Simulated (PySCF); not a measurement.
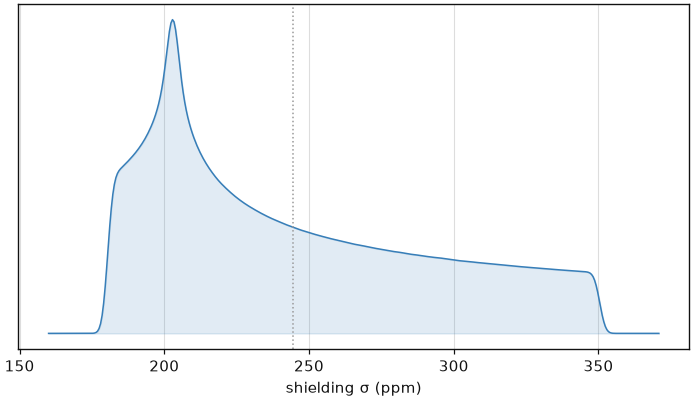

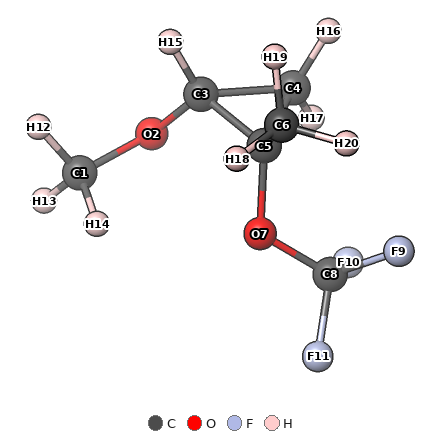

Static powder pattern (¹⁹F) from GIAO shielding tensors of C₆H₉F₃O₂, SMILES CO[C@@H]1C[C@]1(C)OC(F)(F)F, PBE0/pcSseg-1 (IEF-PCM chloroform) with PySCF, at a PBE0-D3(BJ)/def2-SVP geometry (no frequency check); absolute shielding, one fixed geometry of the isolated molecule without any motion, no dipolar terms. The dotted line is the isotropic value; skew is 3(σiso − σ22)/span.

Question: The pattern belongs to F11. Give the principal values, span and skew.

Answer: F11: σ11, σ22, σ33 = 180, 203, 350 ppm, isotropic 245, span 170 ppm, skew 0.73.

Note: one conformer of a flexible molecule.

Time and hardware: the PBE0/pcSseg-1 NMR shielding run behind this (20 atoms in its input) took 1.9 min (wall time) on one thread of AMD EPYC, with a peak memory of 1.2 GiB. The host was shared with other jobs.
